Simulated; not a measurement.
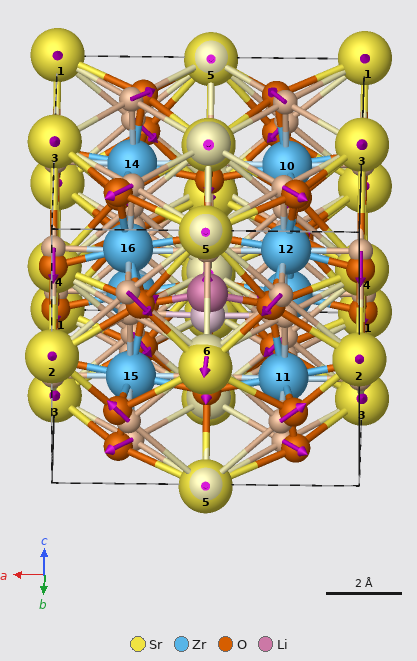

This is a relaxation of a defect cell of composition Sr8Zr8O24Li. The starting structure is drawn faded, the final one solid; purple arrows show the displacements, 2 times their true length.

Style: ball-and-stick. Shown: the cell of the calculation, from a free direction.

Method: DFT, PBEsol, PAW, plane waves. (plane-wave cutoff 420 eV; k-point mesh 1 × 1 × 1; mesh shifted by (0.25, 0.25, 0.25); collinear spin; atoms relaxed in a fixed cell; force threshold 0.03 eV/Å; at most 80 steps)

> What did the optimiser do to the structure, and how much energy did it gain?

The energy falls by 4.392 eV per cell of the calculation in 15 geometry steps. The largest force component goes from 4.4 to 0.011 eV/Å. The atom that moves furthest is the Li atom (0.63 Å along [0 −1 3]). By element the largest moves are Li 0.63 Å, O 0.56 Å, Sr 0.50 Å, Zr 0.11 Å. The lattice vectors keep their values. Among the contacts that change: Li–O 2.002 → 2.845 Å, O–Sr 2.921 → 3.653 Å, O–Sr 2.941 → 3.645 Å, O–Sr 2.899 → 3.602 Å. Bonds break: Li–O (2.00 → 2.84 Å). Among the angles between lasting bonds that change: O–Li–O 176.7° → 139.9°, Zr–O–Zr 178.7° → 149.4°, Zr–O–Zr 177.5° → 149.2°. The run took 2.4 min on 7 threads of Arm Neoverse-V2, peak memory 1.7 GiB.

Limits of the set-up: the periodic images lie only 8.3 Å apart, so the values are limited by the cell's size.
